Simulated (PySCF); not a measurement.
# Atomic calculation for Bi⁺

- system: Bi⁺, configuration 1s2 2s2 2p6 3s2 3p6 3d10 4s2 4p6 4d10 4f14 5s2 5p6 5d10 6s2 6p2, multiplicity 3.
- method: unrestricted PBE0, aug-cc-pVDZ-PP with ECP60, scalar-relativistic core potential (PySCF)

### The input
```python
from pyscf import gto, scf, dft, mp, cc
mol = gto.M(atom="Bi 0 0 0", charge=1, spin=2, symmetry="D2h",
            basis="aug-cc-pVDZ-PP",
            ecp="aug-cc-pVDZ-PP")
mf = dft.UKS(mol, xc="PBE0")
mf.irrep_nelec = {'Ag': (4, 4), 'B1g': (1, 1), 'B2g': (1, 1), 'B3g': (1, 1), 'B1u': (2, 1), 'B2u': (2, 1), 'B3u': (1, 1)}
mf.kernel()
```

The script is an equivalent of what the driver set up; the driver started from orbitals of its own, so the log can be shorter than this script's would be, and it computed the properties (radii, ⟨L²⟩, response) afterwards. It held the occupations shell by shell, which the script's counts by irreducible representation don't always enforce.

Hardware: 1 CPU thread, shared host.

### Log (extracts)
```
damping factor = 0
level_shift factor = 0
DIIS = <class 'pyscf.scf.diis.CDIIS'>
diis_start_cycle = 1
diis_space = 10
diis_damp = 0
SCF conv_tol = 1e-09
SCF conv_tol_grad = None
number electrons alpha = 12  beta = 10
XC functionals = PBE0
    C. Adamo and V. Barone.,  J. Chem. Phys. 110, 6158 (1999)
    M. Ernzerhof and G. E. Scuseria.,  J. Chem. Phys. 110, 5029 (1999)
cycle= 1 E= -214.295681829228  delta_E= -0.00494  |g|= 0.00635  |ddm|= 0.349
cycle= 2 E= -214.295711436188  delta_E= -2.96e-05  |g|= 0.00146  |ddm|= 0.0167
cycle= 3 E= -214.295712367122  delta_E= -9.31e-07  |g|= 0.000553  |ddm|= 0.00679
cycle= 4 E= -214.295712499367  delta_E= -1.32e-07  |g|= 1.11e-05  |ddm|= 0.00133
cycle= 5 E= -214.295712499511  delta_E= -1.43e-10  |g|= 2.68e-07  |ddm|= 5.22e-05
converged SCF energy = -214.295712499511  <S^2> = 2.002282  2S+1 = 3.001521
```

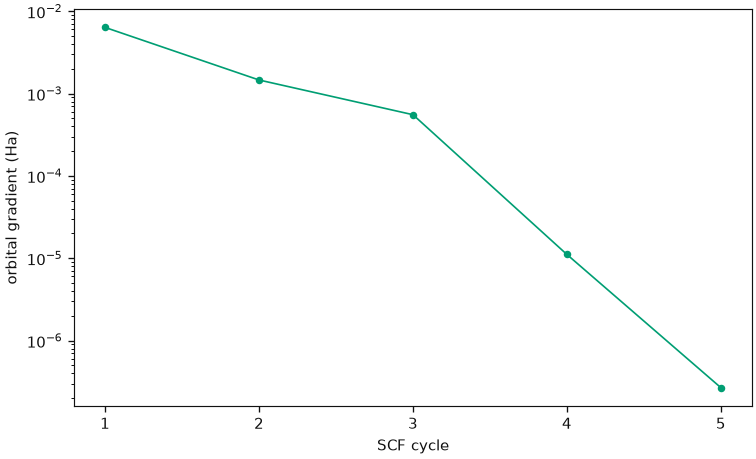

Convergence: orbital gradient against the SCF cycle. The residual falls at every step. It goes from 0.0063 to 2.7×10⁻⁷ in 5 steps.

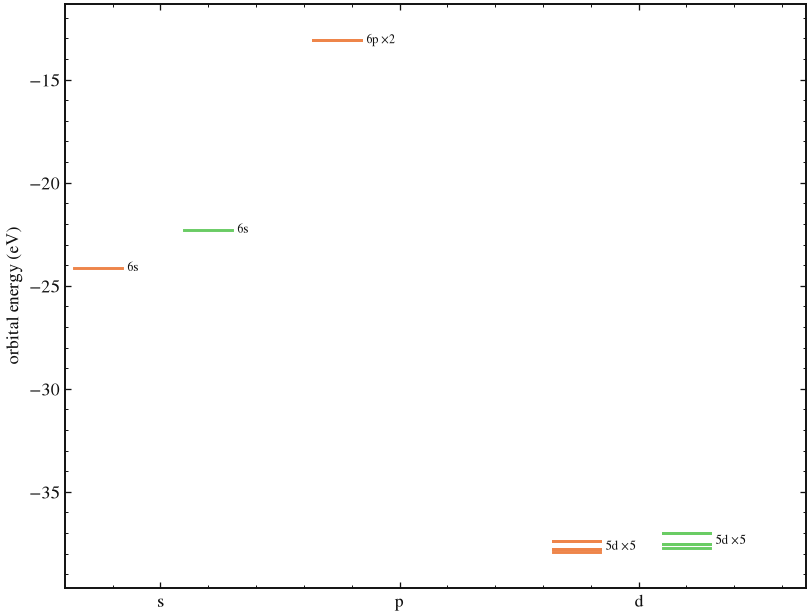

Orbital energies of the mean field, from the top down to −37.9 eV, by angular momentum, α spin at the left of each column and β at the right; ×n counts the orbitals under one label. The highest filled orbital is 6p α at −13.1 eV, the lowest empty one p α at −11.1 eV.

### Key numbers

| quantity | value |
| --- | --- |
| outcome | converged |
| total energy (valence electrons, under a core potential) | −214.295712 hartree |
| ⟨S²⟩ | 2.002 |
| ⟨L²⟩ | 2.00 |
| SCF iterations | 5 |
| CPU time | 0.89 s (integrals apart) |
